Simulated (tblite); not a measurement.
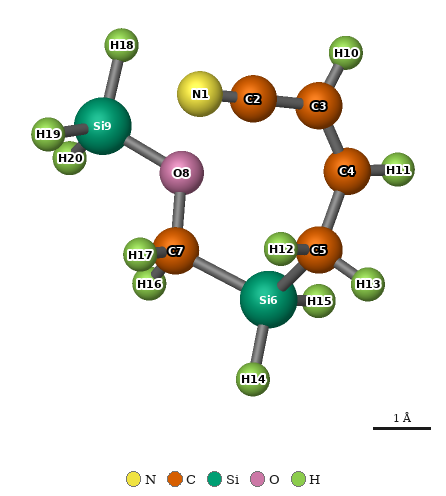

Figure 1. The starting structure (ball-and-stick view, seen at a tilt; atoms are numbered from 1 in the order of the input). Bond lengths as drawn: C–C 1.33 to 1.51 Å, C–H 1.09 to 1.10 Å, C–N 1.15 Å, C–O 1.44 Å, C–Si 1.88 to 1.90 Å, H–Si 1.48 to 1.49 Å and O–Si 1.66 Å.

**Geometry relaxation of C5H11NOSi2 (part 1 of 4)**

System: C5H11NOSi2.
Method: GFN2-xTB geometry optimisation, gas phase (tblite 0.8.0).

It belongs to a series of runs on one base structure; here: H on C replaced by CN.

## Input
```
{"job": {"kind": "relax", "xc": "GFN2-xTB", "basis": "xTB"}, "charge": 0, "multiplicity": 1}
N     -1.802000     2.106300    -1.626800
C     -1.865100     1.767600    -0.529700
C     -1.906200     1.329500     0.837600
C     -1.836000     0.057500     1.216500
C     -1.712600    -1.160800     0.338000
Si    -0.020100    -1.976100     0.321600
C      1.271300    -0.847900    -0.490800
O      1.465700     0.426300     0.147900
Si     2.571300     1.477100    -0.509800
H     -2.012400     2.112800     1.586500
H     -1.880000    -0.156600     2.293600
H     -1.984600    -0.920400    -0.701700
H     -2.453500    -1.897500     0.675900
H     -0.089200    -3.253100    -0.437500
H      0.383100    -2.302100     1.720300
H      2.219100    -1.397600    -0.480600
H      0.956400    -0.695300    -1.524200
H      2.463100     2.780100     0.184300
H      2.294800     1.641700    -1.953100
H      3.931700     0.919200    -0.325800
```

The first line tells a small driver script what to run in tblite; the rest is the geometry in Å.

Machine: 1 CPU thread, shared host.

Launch command:
```bash
OMP_NUM_THREADS=1 python <driver script> task.json out
```

## Log
```
step      E/eV     max force
  0    -727.35260    1.284
  1    -727.41706    0.776
  2    -727.44284    1.565
  3    -727.44842    1.563
  4    -727.47285    0.375
  5    -727.48457    0.317
  6    -727.49830    0.479
  7    -727.50989    0.436
  8    -727.52180    0.204
  9    -727.53012    0.186
 10    -727.53607    0.154
 11    -727.54062    0.178
 12    -727.54540    0.168
 13    -727.55036    0.138
 14    -727.55470    0.155
 15    -727.55869    0.151
 16    -727.56335    0.155
 17    -727.56841    0.141
 18    -727.57252    0.119
 19    -727.57553    0.113
 20    -727.57843    0.128
 21    -727.58238    0.150
 22    -727.58784    0.189
 23    -727.59360    0.174
 24    -727.59799    0.123
 25    -727.60096    0.105
 26    -727.60362    0.102
 27    -727.60652    0.123
 28    -727.60920    0.118
 29    -727.61117    0.108
 30    -727.61251    0.093
 31    -727.61351    0.103
 32    -727.61437    0.082
 33    -727.61527    0.101
 34    -727.61626    0.103
 35    -727.61739    0.084
 36    -727.61878    0.098
 37    -727.62046    0.098
 38    -727.62227    0.097
 39    -727.62392    0.097
 40    -727.62527    0.090
 41    -727.62652    0.082
 42    -727.62807    0.112
 43    -727.63018    0.134
 44    -727.63257    0.129
 45    -727.63456    0.104
 46    -727.63585    0.071
 47    -727.63677    0.063
 48    -727.63751    0.055
 49    -727.63816    0.054
 50    -727.63876    0.060
 51    -727.63951    0.059
 52    -727.64043    0.058
 53    -727.64130    0.059
 54    -727.64191    0.049
 55    -727.64235    0.052
 56    -727.64275    0.058
 57    -727.64321    0.074
 58    -727.64375    0.063
 59    -727.64437    0.051
 60    -727.64508    0.069
 61    -727.64591    0.078
 62    -727.64683    0.097
 63    -727.64782    0.084
 64    -727.64893    0.094
 65    -727.65032    0.093
 66    -727.65216    0.133
 67    -727.65431    0.136
 68    -727.65637    0.099
 69    -727.65813    0.098
 70    -727.65971    0.112
 71    -727.66153    0.152
 72    -727.66350    0.132
 73    -727.66507    0.074
 74    -727.66602    0.066
 75    -727.66663    0.081
 76    -727.66720    0.098
 77    -727.66786    0.071
 78    -727.66865    0.063
 79    -727.66913    0.056
 80    -727.66961    0.069
 81    -727.67014    0.056
 82    -727.67067    0.053
 83    -727.67107    0.064
 84    -727.67151    0.060
 85    -727.67211    0.051
 86    -727.67279    0.057
 87    -727.67338    0.052
 88    -727.67388    0.063
 89    -727.67437    0.063
 90    -727.67486    0.063
 91    -727.67528    0.043
 92    -727.67557    0.061
 93    -727.67575    0.052
 94    -727.67590    0.034
 95    -727.67604    0.035
 96    -727.67618    0.049
 97    -727.67634    0.068
 98    -727.67654    0.062
 99    -727.67678    0.040
100    -727.67704    0.041
101    -727.67733    0.057
102    -727.67768    0.084
103    -727.67808    0.083
104    -727.67852    0.056
105    -727.67891    0.055
106    -727.67930    0.074
107    -727.67968    0.047
108    -727.68004    0.104
109    -727.68033    0.036
110    -727.68055    0.035
111    -727.68077    0.042
112    -727.68110    0.036
113    -727.68154    0.048
114    -727.68200    0.044
115    -727.68250    0.060
116    -727.68296    0.048
117    -727.68375    0.075
118    -727.68437    0.077
119    -727.68498    0.064
120    -727.68568    0.056
121    -727.68613    0.039
122    -727.68642    0.035
123    -727.68671    0.038
124    -727.68707    0.040
125    -727.68750    0.046
126    -727.68797    0.055
127    -727.68837    0.055
128    -727.68879    0.046
129    -727.68909    0.037
130    -727.68933    0.052
131    -727.68964    0.039
132    -727.69001    0.046
133    -727.69040    0.045
134    -727.69073    0.039
135    -727.69096    0.044
136    -727.69114    0.033
137    -727.69130    0.028
138    -727.69142    0.022
139    -727.69153    0.020
140    -727.69166    0.026
141    -727.69180    0.032
142    -727.69194    0.047
143    -727.69206    0.027
144    -727.69215    0.021
145    -727.69220    0.020
146    -727.69223    0.018
147    -727.69225    0.028
148    -727.69228    0.017
149    -727.69232    0.014
150    -727.69234    0.010
```

## Trajectory as extended XYZ (Å, eV, eV/Å), 41 of the 151 frames kept, from step=0 to step=150
```
20
Properties=species:S:1:pos:R:3:forces:R:3 step=0 energy=-727.35260
N    -1.8020    2.1063   -1.6268   -0.0830  -0.1080   0.4010
C    -1.8651    1.7676   -0.5297    0.1390  -0.3340   0.6630
C    -1.9062    1.3295    0.8376   -0.0520   0.5820  -0.8660
C    -1.8360    0.0575    1.2165    0.0810  -0.9450   0.1630
C    -1.7126   -1.1608    0.3380   -1.0500   0.7390  -0.0230
Si   -0.0201   -1.9761    0.3216    0.5500  -0.4860   0.7810
C     1.2713   -0.8479   -0.4908    0.1150   0.2820   0.3380
O     1.4657    0.4263    0.1479    0.3470  -0.0950  -0.6690
Si    2.5713    1.4771   -0.5098   -0.2220   0.0100   0.2080
H    -2.0124    2.1128    1.5865    0.0650  -0.0590  -0.2930
H    -1.8800   -0.1566    2.2936    0.0710   0.0450  -0.5020
H    -1.9846   -0.9204   -0.7017    0.0610   0.1520   0.2500
H    -2.4535   -1.8975    0.6759    0.1630   0.1150   0.0400
H    -0.0892   -3.2531   -0.4375    0.0140   0.3340   0.0860
H     0.3831   -2.3021    1.7203   -0.0920   0.1050  -0.3360
H     2.2191   -1.3976   -0.4806    0.0230   0.1640  -0.2360
H     0.9564   -0.6953   -1.5242    0.2530   0.1210  -0.1500
H     2.4631    2.7801    0.1843   -0.1890  -0.5850  -0.0460
H     2.2948    1.6417   -1.9531    0.0550  -0.0770   0.2530
H     3.9317    0.9192   -0.3258   -0.2500   0.0410  -0.0620
20
Properties=species:S:1:pos:R:3:forces:R:3 step=4 energy=-727.47285
N    -1.8067    2.1007   -1.6059   -0.0320  -0.1010   0.3200
C    -1.8563    1.7521   -0.5100    0.0580   0.0170  -0.3700
C    -1.9072    1.3263    0.8256    0.0280  -0.0750   0.0170
C    -1.8385    0.0477    1.2101   -0.0680  -0.0690   0.0330
C    -1.7421   -1.1412    0.3390    0.1220  -0.1320  -0.0930
Si   -0.0090   -1.9824    0.3526   -0.1180   0.2630  -0.0230
C     1.2742   -0.8418   -0.4834    0.0330  -0.0840  -0.0740
O     1.4806    0.4244    0.1183   -0.0610  -0.0050   0.0120
Si    2.5658    1.4765   -0.5068    0.0650  -0.0550  -0.1000
H    -2.0065    2.1085    1.5645    0.0570   0.1040  -0.0320
H    -1.8754   -0.1567    2.2725    0.0270  -0.0510   0.0160
H    -1.9854   -0.9047   -0.6969   -0.0450   0.1540  -0.0080
H    -2.4513   -1.8950    0.6809   -0.0670   0.0080   0.0430
H    -0.0880   -3.2319   -0.4320    0.0070   0.1810   0.0520
H     0.3821   -2.2993    1.7174    0.0510  -0.0130   0.2270
H     2.2236   -1.3873   -0.4967    0.0780   0.0470  -0.1290
H     0.9737   -0.6903   -1.5266    0.0950  -0.0050  -0.0340
H     2.4467    2.7462    0.1879   -0.2290  -0.1560   0.1880
H     2.2987    1.6372   -1.9380    0.0280  -0.0100  -0.0150
H     3.9160    0.9216   -0.3300   -0.0290  -0.0170  -0.0310
20
Properties=species:S:1:pos:R:3:forces:R:3 step=8 energy=-727.52180
N    -1.8129    2.0966   -1.5954    0.0350   0.0070  -0.1980
C    -1.8427    1.7226   -0.5116   -0.0620  -0.0090   0.0380
C    -1.9005    1.3102    0.8272    0.0420   0.0950  -0.0320
C    -1.8511    0.0332    1.2114    0.0570   0.0700   0.1360
C    -1.7502   -1.1456    0.3280   -0.0700   0.1500   0.1020
Si   -0.0093   -1.9403    0.3788    0.1770  -0.0870   0.0410
C     1.2869   -0.8481   -0.4969    0.0500   0.0530  -0.0570
O     1.4774    0.4203    0.1014   -0.0100  -0.0330   0.0340
Si    2.5670    1.4648   -0.5181   -0.0790   0.0380   0.0680
H    -1.9871    2.1222    1.5386    0.0580  -0.0570   0.0250
H    -1.8680   -0.1730    2.2706   -0.0410  -0.0760   0.1290
H    -1.9974   -0.8632   -0.6970   -0.0170  -0.0880   0.0150
H    -2.4628   -1.8916    0.6860    0.0050  -0.0280  -0.1540
H    -0.0861   -3.1751   -0.4154   -0.0070  -0.0150   0.0090
H     0.3882   -2.2924    1.7546   -0.0580   0.1570  -0.1170
H     2.2464   -1.3740   -0.5340    0.0240  -0.0590   0.0560
H     1.0023   -0.6903   -1.5414   -0.1010  -0.0560  -0.0820
H     2.3782    2.6859    0.2381   -0.1390  -0.0470   0.1360
H     2.3073    1.6338   -1.9426    0.0140   0.0360  -0.1320
H     3.9093    0.9148   -0.3399    0.1200  -0.0530  -0.0140
20
Properties=species:S:1:pos:R:3:forces:R:3 step=11 energy=-727.54062
N    -1.8114    2.0915   -1.6054    0.0050  -0.1100   0.1050
C    -1.8443    1.7146   -0.5201   -0.0030   0.0480  -0.0670
C    -1.8924    1.3109    0.8255    0.0070   0.0230   0.0210
C    -1.8504    0.0368    1.2264    0.0020   0.0140   0.0010
C    -1.7546   -1.1355    0.3336    0.1040  -0.0150   0.0350
Si    0.0040   -1.9279    0.3866   -0.1280   0.0300  -0.1200
C     1.2965   -0.8481   -0.5095   -0.0400  -0.0630  -0.0100
O     1.4744    0.4148    0.0994    0.0720  -0.0130  -0.1020
Si    2.5619    1.4638   -0.5179    0.0500   0.0260  -0.0340
H    -1.9721    2.1248    1.5347    0.0580  -0.0020   0.0040
H    -1.8702   -0.1868    2.2866   -0.0230   0.0700  -0.0310
H    -2.0033   -0.8572   -0.6935    0.0450  -0.0250   0.0630
H    -2.4662   -1.8929    0.6696    0.0430   0.0000  -0.0590
H    -0.0862   -3.1567   -0.4082   -0.0030  -0.1020  -0.0120
H     0.3852   -2.2707    1.7601    0.0050   0.1290   0.0030
H     2.2578   -1.3755   -0.5419   -0.0320   0.0050   0.0200
H     1.0013   -0.6976   -1.5557   -0.0240  -0.0310   0.0350
H     2.3339    2.6577    0.2756   -0.0680  -0.0710   0.0490
H     2.3129    1.6372   -1.9575    0.0410   0.0250   0.1280
H     3.9181    0.9075   -0.3459   -0.1120   0.0620  -0.0300
20
Properties=species:S:1:pos:R:3:forces:R:3 step=15 energy=-727.55869
N    -1.8090    2.0651   -1.6110   -0.0150  -0.0320  -0.0570
C    -1.8442    1.7084   -0.5205    0.0590  -0.0450   0.0930
C    -1.8827    1.3145    0.8284    0.0030  -0.0010   0.0320
C    -1.8490    0.0426    1.2374   -0.0090  -0.0280  -0.0510
C    -1.7464   -1.1272    0.3432   -0.0730  -0.0270  -0.0820
Si   -0.0019   -1.9187    0.3754    0.0750  -0.0980   0.0330
C     1.2985   -0.8591   -0.5241   -0.0050  -0.0090  -0.0200
O     1.4842    0.4042    0.0732   -0.1030  -0.0270   0.0360
Si    2.5618    1.4695   -0.5184   -0.0740  -0.0070   0.0690
H    -1.9424    2.1310    1.5335    0.0140   0.0510   0.0380
H    -1.8775   -0.1811    2.2963    0.0070   0.0800  -0.0070
H    -1.9965   -0.8514   -0.6796    0.0390   0.1020  -0.1050
H    -2.4588   -1.8947    0.6447   -0.0120  -0.0240   0.1230
H    -0.0879   -3.1619   -0.4020   -0.0170  -0.0560   0.0290
H     0.3819   -2.2134    1.7605    0.0120   0.0710  -0.0190
H     2.2614   -1.3801   -0.5476   -0.0250  -0.0830  -0.0380
H     0.9958   -0.7132   -1.5665    0.0220  -0.0280  -0.0550
H     2.2716    2.6107    0.3267    0.0020   0.0200   0.0220
H     2.3281    1.6511   -1.9487    0.0000   0.1060  -0.0620
H     3.9078    0.9145   -0.3584    0.0980   0.0350   0.0210
20
Properties=species:S:1:pos:R:3:forces:R:3 step=19 energy=-727.57553
N    -1.8102    2.0236   -1.6140    0.0120  -0.0300   0.0200
C    -1.8290    1.6982   -0.5126    0.0100   0.0270  -0.0780
C    -1.8703    1.3200    0.8389    0.0630   0.0260  -0.0320
C    -1.8489    0.0435    1.2363    0.0350   0.0400   0.0330
C    -1.7483   -1.1255    0.3349    0.0210   0.0730   0.0380
Si   -0.0018   -1.9289    0.3652   -0.0500   0.0430   0.0140
C     1.2958   -0.8774   -0.5452   -0.0150  -0.0440  -0.0570
O     1.4716    0.3863    0.0523   -0.0160  -0.0440  -0.0100
Si    2.5477    1.4713   -0.5070   -0.0210  -0.0400  -0.0110
H    -1.9099    2.1447    1.5407   -0.0140  -0.0790  -0.0130
H    -1.8828   -0.1558    2.2996    0.0130  -0.1000  -0.0130
H    -1.9801   -0.8245   -0.6882   -0.0520  -0.0460   0.0180
H    -2.4531   -1.8987    0.6481   -0.0220   0.0870  -0.0370
H    -0.0939   -3.1880   -0.3878   -0.0090  -0.0240   0.0770
H     0.3845   -2.1395    1.7602    0.0420  -0.0270   0.0420
H     2.2563   -1.4041   -0.5625   -0.0030  -0.0190  -0.0380
H     0.9967   -0.7361   -1.5889    0.0290  -0.0150  -0.0590
H     2.2148    2.5710    0.3796    0.0460   0.0220  -0.0200
H     2.3436    1.6940   -1.9431   -0.0240   0.0840   0.0720
H     3.9121    0.9366   -0.3641   -0.0430   0.0660   0.0520
20
Properties=species:S:1:pos:R:3:forces:R:3 step=22 energy=-727.58784
N    -1.8079    1.9930   -1.6233    0.0160   0.0400  -0.1290
C    -1.8158    1.6960   -0.5150    0.0280  -0.0250   0.0590
C    -1.8485    1.3290    0.8387    0.0030  -0.1210   0.0140
C    -1.8395    0.0538    1.2404    0.0220  -0.0390  -0.0900
C    -1.7482   -1.1099    0.3342    0.0540  -0.1230  -0.0600
Si   -0.0065   -1.9337    0.3631   -0.0500   0.0500   0.0110
C     1.2901   -0.8982   -0.5715   -0.0210  -0.0360   0.0120
O     1.4552    0.3638    0.0405    0.1070  -0.0400  -0.1500
Si    2.5294    1.4649   -0.4965    0.0210   0.0690   0.0330
H    -1.8941    2.1386    1.5475    0.0040   0.1460   0.0520
H    -1.8830   -0.1595    2.3003    0.0310  -0.0300  -0.0080
H    -1.9800   -0.8169   -0.6940   -0.0300  -0.0130   0.1180
H    -2.4556   -1.8822    0.6468   -0.0170   0.1030  -0.0330
H    -0.1011   -3.2152   -0.3595   -0.0210   0.0490   0.1200
H     0.3956   -2.0983    1.7644    0.0190  -0.0380  -0.0400
H     2.2496   -1.4287   -0.5796   -0.0140   0.0330  -0.0350
H     1.0021   -0.7552   -1.6187    0.0110  -0.0080   0.0030
H     2.1959    2.5576    0.4049    0.0260  -0.0520  -0.0420
H     2.3458    1.7455   -1.9275   -0.0520   0.0090   0.1180
H     3.9114    0.9663   -0.3529   -0.1370   0.0250   0.0460
20
Properties=species:S:1:pos:R:3:forces:R:3 step=26 energy=-727.60362
N    -1.8024    1.9456   -1.6376    0.0410   0.0140   0.0880
C    -1.7884    1.6823   -0.5194   -0.0040   0.0080  -0.0290
C    -1.8160    1.3328    0.8427   -0.0160   0.0640  -0.0120
C    -1.8239    0.0569    1.2396    0.0260   0.0080   0.0270
C    -1.7436   -1.1019    0.3270   -0.0380   0.0210   0.0270
Si   -0.0112   -1.9254    0.3670    0.0610   0.0000  -0.0320
C     1.2851   -0.9342   -0.6157    0.0490   0.0330  -0.0290
O     1.4513    0.3268   -0.0092   -0.0030   0.0430   0.0230
Si    2.5050    1.4681   -0.4794    0.0070   0.0400  -0.0070
H    -1.8575    2.1523    1.5494    0.0210  -0.0200  -0.0800
H    -1.8762   -0.1694    2.2972    0.0450   0.0210  -0.0160
H    -1.9857   -0.7940   -0.6891    0.0120  -0.0100  -0.0620
H    -2.4690   -1.8514    0.6385   -0.0490  -0.0730   0.0060
H    -0.1161   -3.2332   -0.2918   -0.0300  -0.0480   0.0630
H     0.4139   -2.0316    1.7676    0.0140  -0.0290  -0.0430
H     2.2454   -1.4596   -0.6194    0.0200  -0.0500  -0.0020
H     1.0127   -0.7899   -1.6658   -0.0890  -0.0500  -0.0040
H     2.1396    2.5063    0.4617   -0.0290   0.0630   0.0630
H     2.3428    1.8221   -1.8881   -0.0800   0.0210  -0.0370
H     3.8887    1.0081   -0.3327    0.0410  -0.0570   0.0580
```

Timing: a run of the GFN2-xTB geometry optimisation behind this (20 atoms in its input) took 1.2 s of wall time on one thread of Arm Neoverse V2, with a peak memory of 0.18 GiB. The machine was shared with other jobs, which can slow a run.
